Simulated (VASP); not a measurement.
# GaSb (F-43m) under uniaxial stress along [001], part 2 of 2

Strain engineering needs slopes: what does uniaxial stress along [001] do to the lattice and the band edges of GaSb?

VASP 6.6.1, plane waves and PAW; the level of theory is named at each step.

So far. Step 5 (Band edges, r2SCAN with spin-orbit coupling): The run ends at a pressure of 0.74 GPa.

### 6. All members

The other members went through these steps as far as the tables show, with the same cutoff and, step by step, the same mesh; 28 runs are not shown. The session took 3.0 core hours (wall time by ranks) on a shared machine.

| strain along the axis (%) | strain across the axis (%) | stress along the axis, tension positive (GPa) | energy above the unstrained row (meV/atom) |
| --- | --- | --- | --- |
| -2.000 | 0.675 | -1.099 | 2.040 |
| -1.500 | 0.515 | -0.819 | 1.146 |
| -1.000 | 0.339 | -0.544 | 0.517 |
| -0.500 | 0.150 | -0.276 | 0.139 |
| 0 | 0.000 | 0.002 | 0.000 |
| 0.500 | -0.150 | 0.269 | 0.093 |
| 1.000 | -0.300 | 0.564 | 0.439 |
| 1.500 | -0.450 | 0.866 | 1.049 |
| 2.000 | -0.600 | 1.171 | 1.933 |

Slopes at zero strain, from cubics through all rows: strain ratio -0.317, stress over strain 55 GPa.

Band edges at TB-mBJ with spin-orbit coupling, counted from the valence-band top at Γ, spin-orbit pairs averaged, with one row partly withheld:

| strain along the axis (%) | gap (eV) | conduction band at Γ (eV) | Δ or X valley along z (eV) | Δ or X valley along x (eV) | L valley along [111] (eV) | L valley along [-111] (eV) | second valence level below the top (eV) | third valence level below the top (eV) |
| --- | --- | --- | --- | --- | --- | --- | --- | --- |
| -2.000 | 0.648 | 0.648 | 0.929 | 1.146 | 0.740 | 0.740 | 0.116 | 0.746 |
| -1.500 | ? | ? | 0.984 | 1.147 | 0.757 | 0.757 | 0.087 | 0.726 |
| -1.000 | 0.661 | 0.661 | 1.039 | 1.147 | 0.774 | 0.774 | 0.057 | 0.707 |
| -0.500 | 0.668 | 0.668 | 1.094 | 1.146 | 0.789 | 0.789 | 0.028 | 0.690 |
| 0 | 0.668 | 0.668 | 1.147 | 1.147 | 0.800 | 0.800 | 0.000 | 0.675 |
| 0.500 | 0.639 | 0.639 | 1.170 | 1.118 | 0.782 | 0.782 | 0.027 | 0.688 |
| 1.000 | 0.610 | 0.610 | 1.193 | 1.090 | 0.762 | 0.762 | 0.053 | 0.703 |
| 1.500 | 0.580 | 0.580 | 1.216 | 1.062 | 0.741 | 0.741 | 0.078 | 0.719 |
| 2.000 | 0.549 | 0.549 | 1.239 | 1.034 | 0.719 | 0.719 | 0.102 | 0.737 |

Conduction masses, in electron masses:

| strain along the axis (%) | conduction mass at Γ, along the axis | conduction mass at Γ, across it | L [111] mass, longitudinal | L [111] mass, transverse along [1-10] |
| --- | --- | --- | --- | --- |
| -2.000 | 0.046 | 0.050 | 1.730 | 0.101 |
| -1.500 | 0.046 | 0.049 | 1.745 | 0.102 |
| -1.000 | 0.046 | 0.049 | 1.752 | 0.103 |
| -0.500 | 0.047 | 0.048 | 1.754 | 0.104 |
| 0 | 0.047 | 0.047 | 1.749 | 0.105 |
| 0.500 | 0.047 | 0.046 | 1.730 | 0.106 |
| 1.000 | 0.047 | 0.044 | 1.747 | 0.107 |
| 1.500 | 0.047 | 0.043 | 1.734 | 0.107 |
| 2.000 | 0.046 | 0.042 | 1.726 | 0.109 |

Band edges at r2SCAN with spin-orbit coupling, counted from the valence-band top at Γ, spin-orbit pairs averaged:

| strain along the axis (%) | gap (eV) | conduction band at Γ (eV) | Δ or X valley along z (eV) | Δ or X valley along x (eV) | L valley along [111] (eV) | L valley along [-111] (eV) | second valence level below the top (eV) | third valence level below the top (eV) |
| --- | --- | --- | --- | --- | --- | --- | --- | --- |
| -2.000 | 0.235 | 0.235 | 0.623 | 0.859 | 0.412 | 0.412 | 0.116 | 0.757 |
| -1.500 | 0.239 | 0.239 | 0.680 | 0.857 | 0.428 | 0.428 | 0.087 | 0.737 |
| -1.000 | 0.244 | 0.244 | 0.737 | 0.855 | 0.444 | 0.444 | 0.057 | 0.718 |
| -0.500 | 0.252 | 0.252 | 0.795 | 0.852 | 0.459 | 0.459 | 0.028 | 0.701 |
| 0 | 0.251 | 0.251 | 0.849 | 0.849 | 0.469 | 0.469 | 0.000 | 0.686 |
| 0.500 | 0.222 | 0.222 | 0.876 | 0.820 | 0.450 | 0.450 | 0.027 | 0.699 |
| 1.000 | 0.192 | 0.192 | 0.902 | 0.790 | 0.430 | 0.430 | 0.053 | 0.714 |
| 1.500 | 0.162 | 0.162 | 0.928 | 0.761 | 0.409 | 0.409 | 0.078 | 0.731 |
| 2.000 | 0.131 | 0.131 | 0.954 | 0.732 | 0.386 | 0.386 | 0.103 | 0.748 |

Conduction masses, in electron masses:

| strain along the axis (%) | conduction mass at Γ, along the axis | conduction mass at Γ, across it | L [111] mass, longitudinal | L [111] mass, transverse along [1-10] |
| --- | --- | --- | --- | --- |
| -2.000 | 0.022 | 0.026 | 1.658 | 0.085 |
| -1.500 | 0.022 | 0.025 | 1.671 | 0.085 |
| -1.000 | 0.022 | 0.025 | 1.677 | 0.086 |
| -0.500 | 0.023 | 0.024 | 1.679 | 0.087 |
| 0 | 0.023 | 0.023 | 1.666 | 0.087 |
| 0.500 | 0.023 | 0.022 | 1.699 | 0.088 |
| 1.000 | 0.023 | 0.021 | 1.680 | 0.088 |
| 1.500 | 0.023 | 0.019 | 1.682 | 0.089 |
| 2.000 | 0.023 | 0.018 | 1.645 | 0.089 |

### 7. A fit to the known rows

The quantity to fit is the conduction level at Γ above the mean of the three top valence levels at TB-mBJ with spin-orbit coupling: 0.936, 0.915, 0.907, 0.893, 0.878, 0.862, 0.846, 0.829 eV in the rows shown.

Fitting a parabola to the 8 known rows (e: strain in %) gives E = − 0.002647 e² − 0.02695 e + 0.8926 in eV; the residuals are 0.0011 eV r.m.s.

For the withheld row, e = -1.5, the fit gives 0.9271 eV.

### 8. Checking the prediction

The calculation gives 0.9247 eV, so the prediction is 0.0024 eV too high, more than twice the residual of the fit.

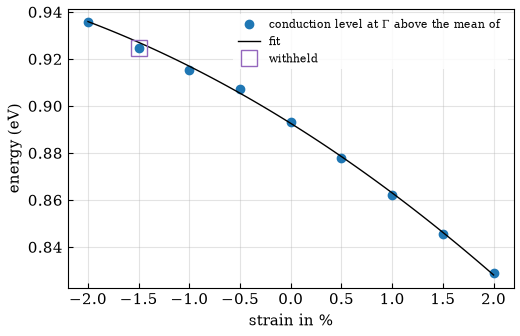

The rows, the fit and the withheld row.

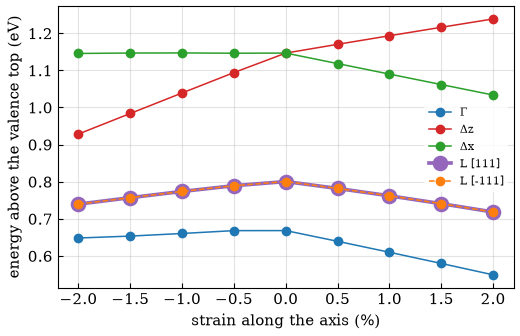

Conduction valleys at TB-mBJ with spin-orbit coupling.

### 9. Outcome

| Property | Result |
| --- | --- |
| Poisson ratio | 0.317 |
| Young's modulus along the axis | 55 GPa |
| gap of the unstrained cell, TB-mBJ with spin-orbit coupling | 0.67 eV |
| gap of the unstrained cell, r2SCAN with spin-orbit coupling | 0.25 eV |
| slope at zero strain of the conduction level at Γ above the mean of the three top valence levels, TB-mBJ with spin-orbit coupling | -27 meV per % |
| error of the predicted row | 2.4 meV |

In words: As a check, the curvature of the energy gives 54 GPa for the same modulus (energy per volume = E/2 × strain²), 3 % from the slope of the stress. At TB-mBJ with spin-orbit coupling the lowest conduction valley is Γ throughout, and the gap runs between 0.55 and 0.67 eV. At r2SCAN with spin-orbit coupling the lowest conduction valley is Γ throughout, and the gap runs between 0.13 and 0.25 eV. The gap at PBEsol is under 0.05 eV in some or all rows and is left out; the elastic columns come from such cells and can be uneven. Hole masses are left out throughout, since the top bands are degenerate or cross in many series; of conduction masses, those of the Γ, L and (for Si and Ge under (001) strain) Δ valleys are kept where they change by under an eighth between rows. TB-mBJ is a potential fitted for gaps; it has no energy functional, so its total energies and forces mean nothing, and its bands tend to come out too narrow. r2SCAN opens gaps somewhat over GGA but leaves them below measured values as a rule. Δ or X levels are the lowest on their line, refined by a parabola unless they lie at X; the gap is read from all points sampled and can differ from the lowest valley by some meV, or by tens of meV where strain moves the valence top off Γ. Temperature, zero-point motion and excitons are left out.

Wall times in the study that this comes from, which may hold more runs than are used here (VASP, GaSb, 2 atoms, cutoff 450 eV), on shared hosts:

| run | level | k-mesh | hardware | runs | wall time |
| --- | --- | --- | --- | --- | --- |
| cell relaxation | PBEsol | 9×9×9 | 12 MPI ranks of Intel Xeon 6975P-C (Granite Rapids) | 1 | 6 s |
| relaxation of atoms | PBEsol | 9×9×9 | 3 MPI ranks of Intel Xeon 6975P-C (Granite Rapids) | 10 | 5.8 to 10 s each |
| SCF and bands | TB-mBJ, spin-orbit | 7×7×7 | 3 MPI ranks of Intel Xeon 6975P-C (Granite Rapids) | 9 | 93 s to 2.5 min each |
| SCF and bands | r2SCAN, spin-orbit | 7×7×7 | 3 MPI ranks of Intel Xeon 6975P-C (Granite Rapids) | 9 | 3 to 4.5 min each |

[Hosts, paths, dates, database ids (printed as entryN), source tags and the programs' standing remarks are cut or masked in the printed files.]

[In band tables of VASP the shares of atoms and orbitals are scaled to a sum of 1 inside the atoms' spheres.]
